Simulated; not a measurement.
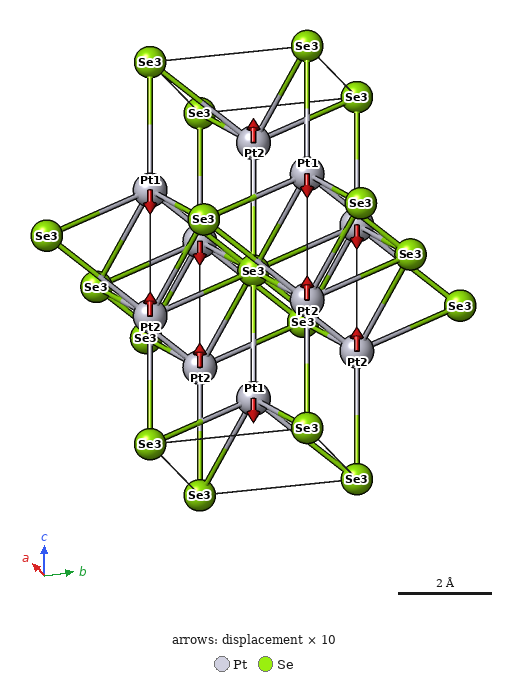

A relaxation of a crystal of Pt$_{2}$Se (built on the MoSi2 (C11b)_139 type) (coarse preliminary run). The starting structure is drawn; red arrows show the displacements (the part carried along by the change of the cell is left out), 10 times their true length.

The picture is a ball-and-stick view of the conventional cell (2 times the calculation's cell), seen from a free direction. Lengths and directions refer to the drawn axes.

Case: MoSi2 (C11b) type (I4/mmm, No. 139).

Computed with DFT PBE, scalar-relativistic, plane waves, PAW.

The input:
```yaml
crystal:
  lattice:
    - [-1.7713581773, 1.7713581773, 4.3453630287]
    - [1.7713581773, -1.7713581773, 4.3453630287]
    - [1.7713581773, 1.7713581773, -4.3453630287]
  atoms:
    - { symbol: Pt, position: [0.665, 0.665, 0.0] }
    - { symbol: Pt, position: [0.335, 0.335, 0.0] }
    - { symbol: Se, position: [0.0, 0.0, 0.0] }
basis:
  ecutwfc: 420
kpoints:
  mp_grid: { grid: [6, 6, 6] }
hamiltonian:
  xc: pbe
scf:
  occupations: { method: gaussian, width: 0.1 }
  lower_state_search: "off"
output:
  forces: true
  stress: true
  eigenvalues: true
relax:
  adjacent_minimum: "off"
  f_tol: 0.04
  max_steps: 70
  cell: { stress_tol: 0.4 }
```

Launched with:
```bash
dft run input.yaml --threads 1 --pin off --max-ram 2560MiB --backend cpu --events-out ev --progress --plain --runs-dir out
```

Atoms of which element are displaced furthest, and by how much?

Platinum: up to 0.058 Å, against 0.000 Å for selenium.

What did the optimiser do to the structure, and how much energy did it gain?

The largest moves relative to the cell, 0.058 Å, are those of Pt1 and Pt2. Pt1 goes along −c. Se stays in place. Cell: a = b 3.543 → 3.173 Å (−10.4 %), c 8.691 → 9.835 Å (+13.2 %). Volume −9.2 %. Near-neighbour distances that change, for instance: Pt1–Se3 2.911 → 3.352 Å, Se3–Se3 3.543 → 3.173 Å, Pt1–Se3 (another image) 2.886 → 2.736 Å. Bond angles that change, for instance: Se3–Pt1–Se3 120.4° → 110.2°, Se3–Pt1–Se3 75.7° → 70.9°. The space group stays I4/mmm (No. 139). After 8 accepted moves (10 points after the start) the energy has fallen by 98.6 meV per atom. The largest force component goes from 0.28 to 0.0046 eV/Å. The pressure goes from −11.81 to 0.16 GPa. The line search rejected the trial step at point 8 of the run, counted from 0. The SCF was repeated once at an unchanged geometry on a basis and grid sized afresh for the cell, which shifted the energy by 0.7 meV per atom at most. Cost: 37 s on 1 thread of Arm Neoverse V1, on a shared host, peak memory 0.35 GiB.
